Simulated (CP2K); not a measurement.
# Glyoxal: bond lengths and angles

Glyoxal (C₂H₂O₂), its geometry optimised with PBE in CP2K. Hydrogen atoms carry no label.

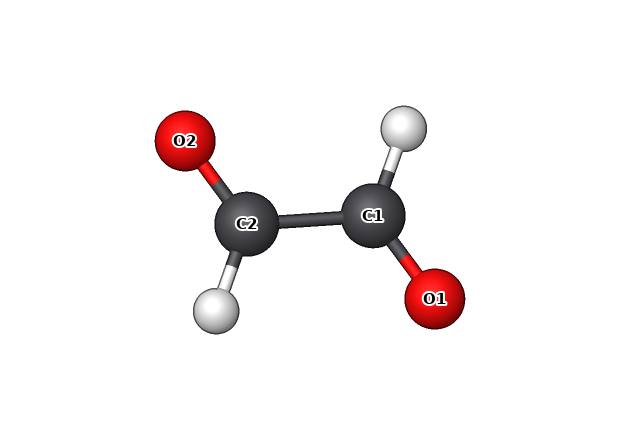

All atoms other than hydrogen lie in one plane, to within 0.01 Å. Among the bonds without hydrogen the shortest is a C–O bond with 1.219 Å, the longest a C–C bond with 1.527 Å.

```
 bond  length (Å)
O1–C1       1.219
C1–C2       1.527
C2–O2       1.219
```

| angle | degrees |
| --- | --- |
| O1–C1–C2 | 121.6 |
| C1–C2–O2 | 121.6 |

The run (CP2K, relaxation, PBE, C2H2O2, 6 atoms, basis TZV2P-MOLOPT) took 3 min on 2 threads of Arm Neoverse V2, shared host.
